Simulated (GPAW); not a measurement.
**1T-ZrSe2 monolayer: simulated STM images**

Wanted: filled- and empty-state images of 1T-ZrSe2 monolayer, with its work function.

Method: GPAW, PAW setups; layer in a repeated cell with vacuum, relaxation of atoms and in-plane cell, in the first sound run; inputs show where later runs differ, in GPAW 26.7.0.

**1. Set-up**

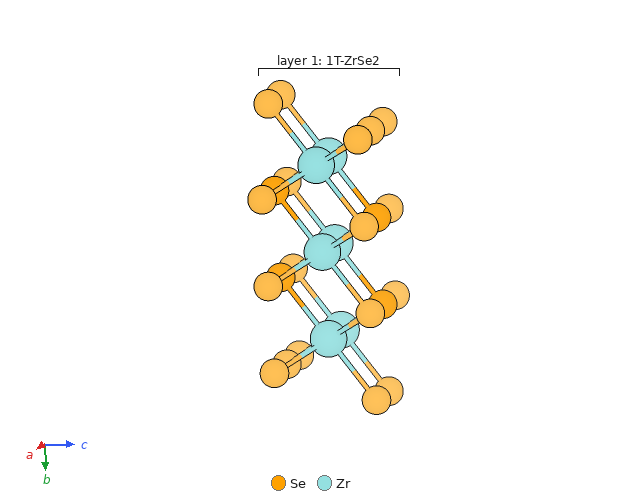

Start, viewed from the side, with the c axis across the page; selenium orange, zirconium light teal. 1×2×1 cells are drawn. Some periodic images of atoms are drawn too.

The cell holds 3 atoms: 2 Se and 1 Zr. Its edges and angles: a = 3.800 Å, b = 3.800 Å, c = 21.463 Å, α = 90.0°, β = 90.0°, γ = 120.0°. Vacuum lies along c.

Structure file:

```cif
data_structure
_symmetry_space_group_name_H-M 'P 1'
_symmetry_Int_Tables_number 1
_cell_length_a 3.8000
_cell_length_b 3.8000
_cell_length_c 21.4633
_cell_angle_alpha 90.000
_cell_angle_beta 90.000
_cell_angle_gamma 120.000
_cell_volume 268.41
loop_
_atom_site_label
_atom_site_type_symbol
_atom_site_fract_x
_atom_site_fract_y
_atom_site_fract_z
_atom_site_occupancy
Se1 Se 0.66667 0.33333 0.41932 1
Zr2 Zr 0.00000 0.00000 0.50000 1
Se3 Se 0.33333 0.66667 0.58068 1
```

**2. Relaxing the atoms**

Forces are removed first; all later runs use this geometry.

Contents of run.py:

```python
import json
import numpy as np
from ase import Atoms
from ase.filters import FrechetCellFilter
from ase.optimize import BFGS
from gpaw import GPAW, PW

slab = Atoms(
    ['Se', 'Zr', 'Se'],
    positions=[
        [1.90000, 1.09697, 9.00000],
        [0.00000, 0.00000, 10.73167],
        [-0.00000, 2.19393, 12.46335]],
    cell=[[3.8, 0.0, 0.0], [-1.9, 3.2909, 0.0], [0.0, 0.0, 21.4633]],
    pbc=[True, True, True])

slab.calc = GPAW(mode=PW(600), xc='PBE', kpts={'size': (9, 9, 1), 'gamma': True},
                 occupations={'name': 'fermi-dirac', 'width': 0.05}, nbands='160%',
                 convergence={'density': 1e-05}, maxiter=200,
                 symmetry={'tolerance': 1e-3}, txt='slab.txt')
result = {}
# The in-plane cell is free; stress needs a cell that repeats along all three vectors
path = []
opt = BFGS(FrechetCellFilter(slab, mask=[1, 1, 0, 0, 0, 1]), maxstep=0.2)
opt.attach(lambda: path.append((slab.get_potential_energy(), slab.positions.tolist(), slab.get_forces().tolist())))
result['relaxed'] = bool(opt.run(fmax=0.02, steps=45))
result['path'] = path
result['cell'] = slab.cell.tolist()
print('in-plane lattice', slab.cell.cellpar().round(4)[[0, 1, 5]])
energy = slab.get_potential_energy()
fermi = slab.calc.get_fermi_level()
v = slab.calc.get_electrostatic_potential().mean((0, 1)) - fermi
n = slab.calc.get_pseudo_density().mean((0, 1))
L = slab.cell[2, 2]
z = np.arange(len(v)) * L / len(v)
low, high = slab.positions[:, 2].min(), slab.positions[:, 2].max()
below, above = np.interp([low - 6.8, high + 6.8], z, v)
slopes = [np.interp(x, z, np.gradient(v, z)) for x in (low - 6.8, high + 6.8)]
eps = np.array([[slab.calc.get_eigenvalues(k, s) for k in range(len(slab.calc.get_ibz_k_points()))]
                for s in range(slab.calc.get_number_of_spins())]) - fermi
top, bottom = eps[eps < 0].max(), eps[eps > 0].min()
dipole = slab.get_dipole_moment()[2]
print(f'energy {energy:.4f} eV, Fermi level {fermi:.4f} eV, dipole {dipole:.5f} e A')
print(f'potential 6.8 A off the faces, from the Fermi level: lower {below:.4f} eV, upper {above:.4f} eV')
print(f'slope of the potential there: lower {slopes[0]:.5f}, upper {slopes[1]:.5f} eV/A')
print(f'nearest levels on the mesh: {top:.4f} and {bottom:.4f} eV')
print('magnetic moment', round(slab.get_magnetic_moment(), 3))
result.update(energy=energy, fermi=fermi, dipole=dipole, below=below, above=above, slopes=slopes, edges=[top, bottom],
              z=z.tolist(), v=v.tolist(), n=n.tolist(), positions=slab.positions.tolist(),
              forces=slab.get_forces(apply_constraint=False).tolist(), moments=slab.get_magnetic_moments().tolist())
json.dump(result, open('result.json', 'w'))
```

The run is started by

```sh
> OMP_NUM_THREADS=1 OPENBLAS_NUM_THREADS=1 python run.py
```

The program printed:

```text
Step          Energy          fmax
BFGS:    0      -18.265250        1.354506
BFGS:    1      -18.326796        1.158989
BFGS:    2      -18.456515        0.410028
BFGS:    3      -18.462254        0.234415
BFGS:    4      -18.465259        0.184159
BFGS:    5      -18.477481        0.119126
BFGS:    6      -18.479008        0.044534
BFGS:    7      -18.479211        0.004039
in-plane lattice [  3.7961   3.7961 120.    ]
energy -18.4791 eV, Fermi level -2.1634 eV, dipole 0.00067 e A
potential 6.8 A off the faces, from the Fermi level: lower 5.3926 eV, upper 5.3909 eV
slope of the potential there: lower 0.00033, upper 0.00036 eV/A
nearest levels on the mesh: -0.2327 and 0.2903 eV
magnetic moment 0.0
```

Wall time 4.5 min (1 thread of Arm Neoverse V2, shared host); peak memory 0.38 GiB.

Numbers from this step:

```yaml
dipole_along_the_normal: 6.74e-4 e·Å
levels_nearest_the_fermi_level_on_the_mesh: -0.2327, 0.2903 eV from the Fermi level
```

Electrostatic potential energy of an electron (without an applied field's), less the Fermi level, planar mean against z:

| z (Å) | electrostatic potential energy of an electron (without an applied field's), less the Fermi level, planar mean (eV) |
| --- | --- |
| 0 | 5.39 |
| 1 | 5.39 |
| 2 | 5.39 |
| 3 | 5.39 |
| 4 | 5.39 |
| 5 | 5.39 |
| 6 | 5.39 |
| 7 | 5.33 |
| 8 | 4.09 |
| 9 | -12.5 |
| 10 | -5.56 |
| 11 | -13.2 |
| 12 | -10.0 |
| 13 | 0.213 |
| 14 | 5.13 |
| 15 | 5.38 |
| 16 | 5.39 |
| 17 | 5.39 |
| 18 | 5.39 |
| 19 | 5.39 |
| 20 | 5.39 |
| 21 | 5.39 |

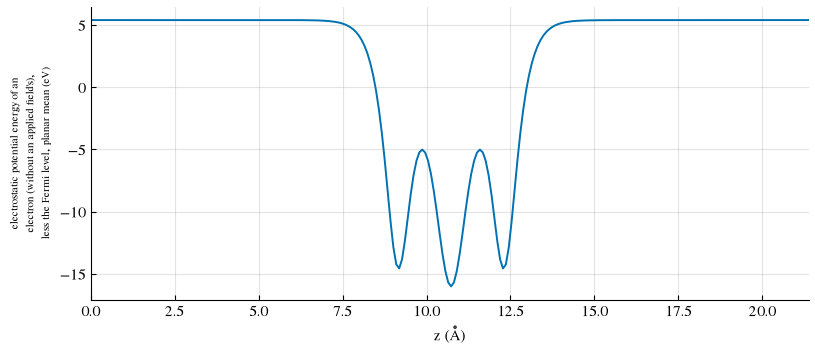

Electrostatic potential energy of an electron (without an applied field's), less the Fermi level, planar mean against z.

The pseudo valence density, planar mean oscillates, so the rows of the table below give means over windows of 2 Å about each position, cut where the curve ends. Its maxima inside the range that stand out by 2 % of the span (Å: e/Å³): 8.8: 0.303, 9.6: 0.368, 10.8: 0.848, 11.8: 0.368, 12.7: 0.303. Its minima: 9.1: 0.183, 10.0: 0.351, 11.5: 0.351, 12.4: 0.183.

Pseudo valence density, planar mean against z; means over each step:

| z (Å) | pseudo valence density, planar mean (e/Å³) |
| --- | --- |
| 4 | 1.4e-6 |
| 6 | 5.4e-4 |
| 8 | 0.111 |
| 10 | 0.475 |
| 12 | 0.333 |
| 14 | 0.0416 |
| 16 | 1.1e-4 |
| 18 | 0 |

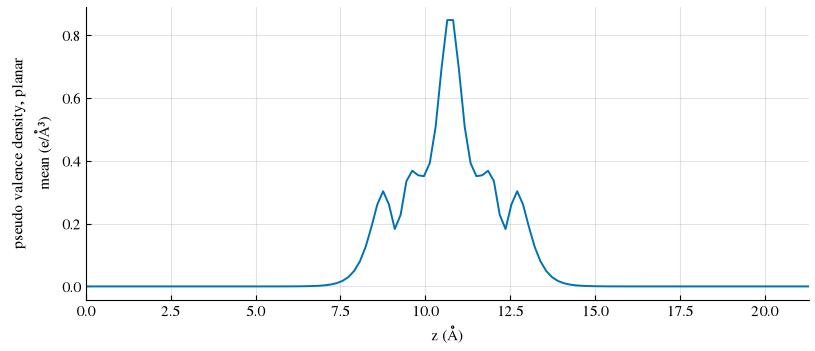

Pseudo valence density, planar mean against z.

The relaxation lowered the energy of the cell by 0.216 eV (energies extrapolated to zero smearing; the optimiser's log prints free energies). The largest force left on a free atom is 0.0020 eV/Å.

**3. Plane waves, PBE**

With the geometry fixed, the planar mean of the potential gives the vacuum level on each side.

This step: GPAW, PAW setups; slab in vacuum (GPAW 26.7.0).

The cell differs from the one that the last finished run ended in (c 21.463 → 21.162 Å).

Contents of run.py:

```python
import json
import numpy as np
from ase import Atoms
from ase.dft.stm import STM
from gpaw import GPAW, PW

slab = Atoms(
    ['Se', 'Zr', 'Se'],
    positions=[
        [1.89804, 1.09584, 9.00000],
        [0.00000, -0.00000, 10.58106],
        [-0.00000, 2.19166, 12.16214]],
    cell=[[3.79607, -0.0, 0.0], [-1.89804, 3.2875, 0.0], [0.0, 0.0, 21.1621]],
    pbc=[True, True, False])

slab.calc = GPAW(mode=PW(400), xc='PBE', kpts={'size': (9, 9, 1), 'gamma': True},
                 occupations={'name': 'fermi-dirac', 'width': 0.05}, nbands='160%',
                 convergence={'density': 1e-05}, maxiter=200,
                 poissonsolver={'dipolelayer': 'xy'},
                 symmetry={'tolerance': 1e-3}, txt='slab.txt')
result = {}
energy = slab.get_potential_energy()
fermi = slab.calc.get_fermi_level()
v = slab.calc.get_electrostatic_potential().mean((0, 1)) - fermi
n = slab.calc.get_pseudo_density().mean((0, 1))
L = slab.cell[2, 2]
z = np.arange(len(v)) * L / len(v)
low, high = slab.positions[:, 2].min(), slab.positions[:, 2].max()
below, above = np.interp([low - 6.8, high + 6.8], z, v)
slopes = [np.interp(x, z, np.gradient(v, z)) for x in (low - 6.8, high + 6.8)]
eps = np.array([[slab.calc.get_eigenvalues(k, s) for k in range(len(slab.calc.get_ibz_k_points()))]
                for s in range(slab.calc.get_number_of_spins())]) - fermi
top, bottom = eps[eps < 0].max(), eps[eps > 0].min()
dipole = slab.get_dipole_moment()[2]
print(f'energy {energy:.4f} eV, Fermi level {fermi:.4f} eV, dipole {dipole:.5f} e A')
print(f'potential 6.8 A off the faces, from the Fermi level: lower {below:.4f} eV, upper {above:.4f} eV')
print(f'slope of the potential there: lower {slopes[0]:.5f}, upper {slopes[1]:.5f} eV/A')
print(f'nearest levels on the mesh: {top:.4f} and {bottom:.4f} eV')
print('magnetic moment', round(slab.get_magnetic_moment(), 3))
result.update(energy=energy, fermi=fermi, dipole=dipole, below=below, above=above, slopes=slopes, edges=[top, bottom],
              z=z.tolist(), v=v.tolist(), n=n.tolist(), positions=slab.positions.tolist(),
              forces=slab.get_forces(apply_constraint=False).tolist(), moments=slab.get_magnetic_moments().tolist())

# Images need the states of the whole zone, up to time reversal
slab.calc = slab.calc.fixed_density(symmetry={'point_group': False}, txt='states.txt', nbands='250%',
                                    convergence={'bands': 'CBM+1.3'})
stm = STM(slab)
result['stm'] = []
for bias in [-1.0, 1.0]:
    height = high + 3.5
    current = stm.get_averaged_current(bias, height)
    x, y, h = stm.scan(bias, current)
    i, f = divmod(height / L * stm.ldos.shape[2], 1)
    I = abs((1 - f) * stm.ldos[:, :, int(i)] + f * stm.ldos[:, :, int(i) + 1])
    print(f'bias {bias} V: mean current at 3.5 A {current:.4e}, corrugation {np.ptp(h):.4f} A')
    result['stm'].append(dict(bias=bias, current=current, h=(h - high).tolist(), I=I.tolist()))
json.dump(result, open('result.json', 'w'))
```

The program printed:

```text
energy -18.3943 eV, Fermi level -2.1187 eV, dipole 0.00052 e A
potential 6.8 A off the faces, from the Fermi level: lower 5.3959 eV, upper 5.3906 eV
slope of the potential there: lower -0.00002, upper 0.00002 eV/A
nearest levels on the mesh: -0.2324 and 0.2900 eV
magnetic moment 0.0
bias -1.0 V: mean current at 3.5 A 4.6435e-06, corrugation 0.3471 A
bias 1.0 V: mean current at 3.5 A 6.3528e-06, corrugation 0.6255 A
```

Run time: 79 s. Hardware: 1 thread; peak memory 0.37 GiB.

This step gave:

- dipole along the normal: 5.22e-4 e·Å
- levels nearest the Fermi level on the mesh: -0.2324, 0.2900 eV from the Fermi level
- upper work function: 5.391 eV
- lower work function: 5.396 eV
- corrugation -1: 0.3471 Å
- corrugation 1: 0.6255 Å
- upper ionisation energy: 5.623 eV

Table of electrostatic potential energy of an electron (without an applied field's), less the Fermi level, planar mean by z:

| z (Å) | electrostatic potential energy of an electron (without an applied field's), less the Fermi level, planar mean (eV) |
| --- | --- |
| 0 | 5.39 |
| 2 | 5.40 |
| 4 | 5.40 |
| 6 | 5.39 |
| 8 | 3.34 |
| 10 | -7.30 |
| 12 | -13.1 |
| 14 | 5.23 |
| 16 | 5.39 |
| 18 | 5.39 |
| 20 | 5.39 |

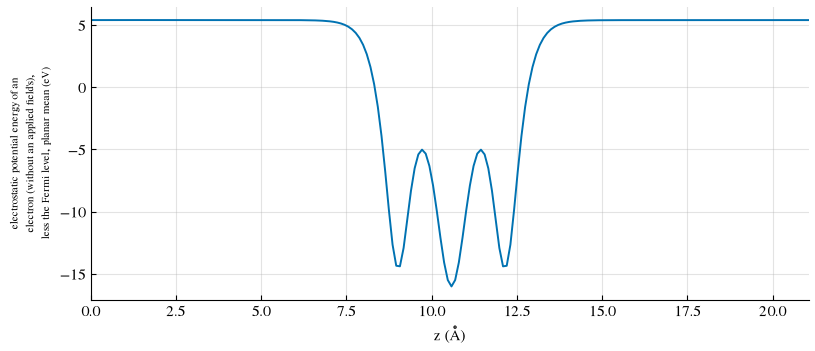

Electrostatic potential energy of an electron (without an applied field's), less the Fermi level, planar mean, plotted against z.

The pseudo valence density, planar mean oscillates, so the rows of the table below give means over windows of 1 Å about each position, cut where the curve ends. Its maxima inside the range that stand out by 2 % of the span (Å: e/Å³): 8.6: 0.303, 9.5: 0.367, 10.6: 0.872, 11.7: 0.367, 12.5: 0.303. Its minima: 9.1: 0.199, 9.7: 0.349, 11.4: 0.349, 12.1: 0.199.

The pseudo valence density, planar mean by z; means over each step:

| z (Å) | pseudo valence density, planar mean (e/Å³) |
| --- | --- |
| 5 | 1.9e-5 |
| 6 | 3.6e-4 |
| 7 | 0.00775 |
| 8 | 0.122 |
| 9 | 0.273 |
| 10 | 0.494 |
| 11 | 0.566 |
| 12 | 0.286 |
| 13 | 0.161 |
| 14 | 0.0129 |
| 15 | 5.9e-4 |
| 16 | 3.0e-5 |

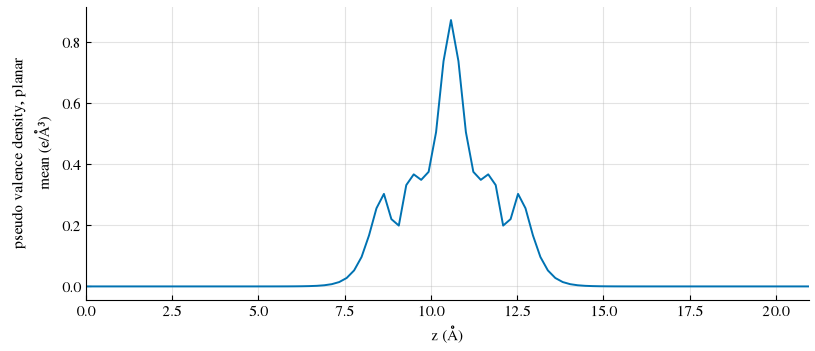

Pseudo valence density, planar mean, plotted against z.

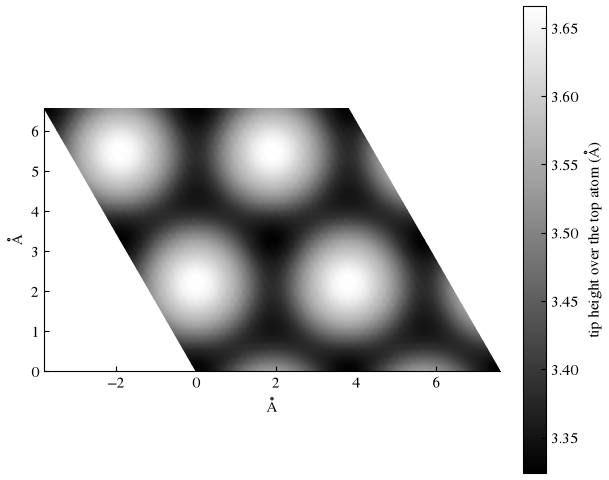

Tip height over the top atom over a1 and a2. Sample bias -1 V, constant current at the mean current 3.5 Å over the top atom. The cell is repeated, with its origin at the lower left corner.

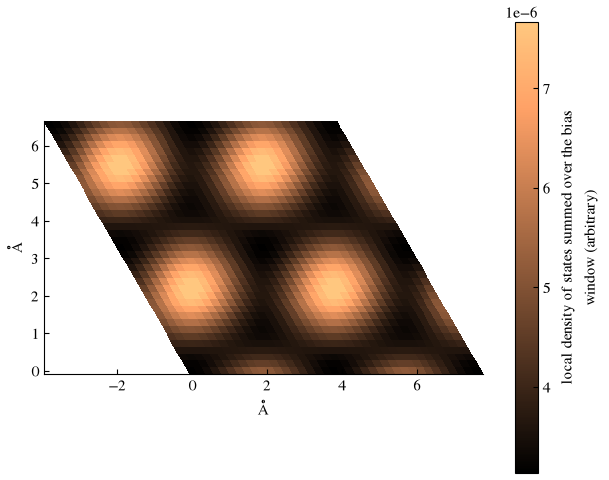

Local density of states summed over the bias window over a1 and a2. Sample bias -1 V, constant height 3.5 Å over the top atom. The cell is repeated, with its origin at the lower left corner.

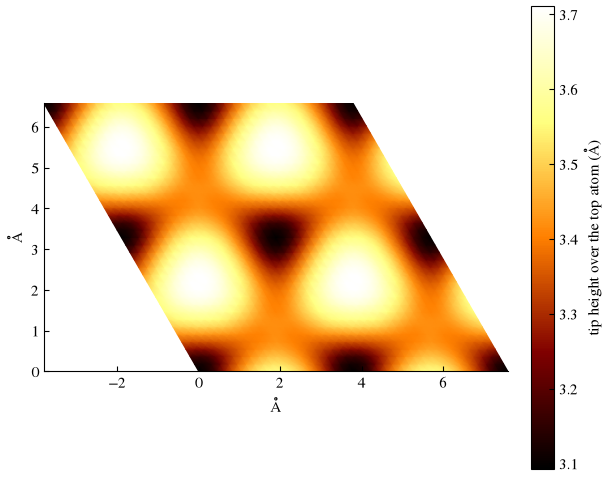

Tip height over the top atom over a1 and a2. Sample bias 1 V, constant current at the mean current 3.5 Å over the top atom. The cell is repeated, with its origin at the lower left corner.

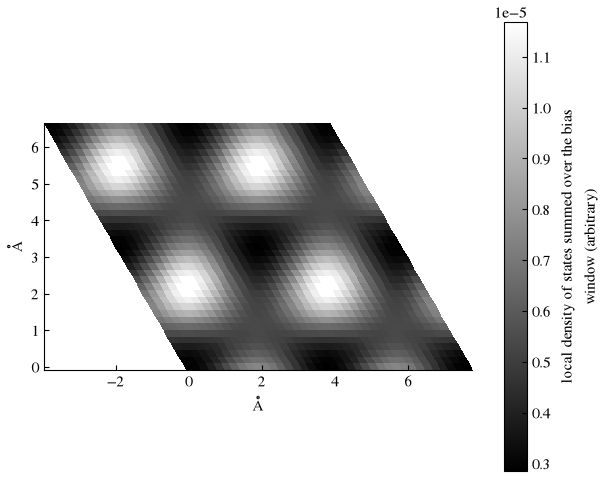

Local density of states summed over the bias window over a1 and a2. Sample bias 1 V, constant height 3.5 Å over the top atom. The cell is repeated, with its origin at the lower left corner.

The layer is gapped, so the Fermi level lies somewhere inside the gap, set by smearing and numerics, and these work functions are no property of the material; the band edges below the vacuum level are. The potential is flat to 2.3e-5 eV/Å where it is read, so the vacuum is wide enough.

**4. A changed run**

One more run, with changed settings.

Edit run.py of step 3 so:

```diff
@@ -3,4 +3,4 @@
 from ase import Atoms
-from ase.dft.stm import STM
 from gpaw import GPAW, PW
+from gpaw.external import ConstantElectricField
 
@@ -13,3 +13,3 @@
     cell=[[3.79607, -0.0, 0.0], [-1.89804, 3.2875, 0.0], [0.0, 0.0, 21.1621]],
-    pbc=[True, True, False])
+    pbc=[True, True, True])
 
@@ -17,4 +17,4 @@
                  occupations={'name': 'fermi-dirac', 'width': 0.05}, nbands='160%',
-                 convergence={'density': 1e-05}, maxiter=200,
-                 poissonsolver={'dipolelayer': 'xy'},
+                 convergence={'density': 1e-05}, maxiter=50,
+                 external=ConstantElectricField(0.1, [0, 0, 1]),
                  symmetry={'tolerance': 1e-3}, txt='slab.txt')
@@ -42,16 +42,2 @@
               forces=slab.get_forces(apply_constraint=False).tolist(), moments=slab.get_magnetic_moments().tolist())
-
-# Images need the states of the whole zone, up to time reversal
-slab.calc = slab.calc.fixed_density(symmetry={'point_group': False}, txt='states.txt', nbands='250%',
-                                    convergence={'bands': 'CBM+1.3'})
-stm = STM(slab)
-result['stm'] = []
-for bias in [-1.0, 1.0]:
-    height = high + 3.5
-    current = stm.get_averaged_current(bias, height)
-    x, y, h = stm.scan(bias, current)
-    i, f = divmod(height / L * stm.ldos.shape[2], 1)
-    I = abs((1 - f) * stm.ldos[:, :, int(i)] + f * stm.ldos[:, :, int(i) + 1])
-    print(f'bias {bias} V: mean current at 3.5 A {current:.4e}, corrugation {np.ptp(h):.4f} A')
-    result['stm'].append(dict(bias=bias, current=current, h=(h - high).tolist(), I=I.tolist()))
 json.dump(result, open('result.json', 'w'))
```

The program printed:

```text
energy -18.3967 eV, Fermi level -2.1194 eV, dipole 0.04785 e A
potential 6.8 A off the faces, from the Fermi level: lower 5.4664 eV, upper 5.3221 eV
slope of the potential there: lower 0.03276, upper 0.03281 eV/A
nearest levels on the mesh: -0.2324 and 0.2900 eV
magnetic moment 0.0
```

Run time: 62 s. Hardware: 1 thread; peak memory 0.29 GiB.

The run finished. A setting was moved off its sound value on purpose, so it serves as a test and not as the result.

The fault put into the input: a field without a dipole layer in a repeating cell (field = 0.1, dipole = false and pbc_z = true).

The two runs compared:

| quantity | this run | sound run | difference |
| --- | --- | --- | --- |
| dipole along the normal (e·Å) | 0.047845 | 5.225e-4 | 0.0473 |

The two runs differ clearly in the dipole along the normal: 0.0478 e·Å against 5.2e-4 e·Å.

**5. Summary of results**

```json
{
  "work function, upper and lower face (Fermi level placed in the gap by the smearing)": "5.391 and 5.396 eV",
  "ionisation energy from the upper face (highest filled level on the mesh)": "5.62 eV",
  "electron affinity from the upper face (lowest empty Kohn-Sham level on the mesh)": "5.10 eV",
  "dipole along the normal": "5.2e-4 e Å, near the numerical noise",
  "corrugation at -1 V": "0.347 Å",
  "corrugation at 1 V": "0.626 Å"
}
```

In words: The corrugation at constant current is largest at 1 V, where the tip height varies by 0.63 Å over the cell. Negative sample bias images filled states, positive bias empty ones. The levels nearest the Fermi level on the mesh lie 0.522 eV apart, so the slab is gapped there: the smearing puts the Fermi level inside the gap, and from either face the ionisation energy is the work function plus 0.23 eV. Both are Kohn-Sham levels on the mesh, and semilocal gaps are too small, so the affinity tends to come out too large and the ionisation energy too small. The images are of Tersoff-Hamann type: an s-wave tip, no tip-sample forces, heights closer than in a microscope. Biases count from a Fermi level whose place in the gap is arbitrary, so only their reach past the band edges has a meaning. The small printed dipole stands for a step of -7.6 meV from the lower to the upper face, and the probes find -5.3 meV; values this small are near the numerical noise of both. The layer's cell and atoms come from the relaxation; spin-orbit coupling and temperature are left out.

[Logs are printed without paths, hosts, clocks, repeated set-up lines and the standing remarks that a program may print on its own settings, such as how far it seeks lower states.]

[Hosts, paths, dates, database ids (printed as entryN), source tags and the programs' standing remarks are cut or masked in the printed files.]
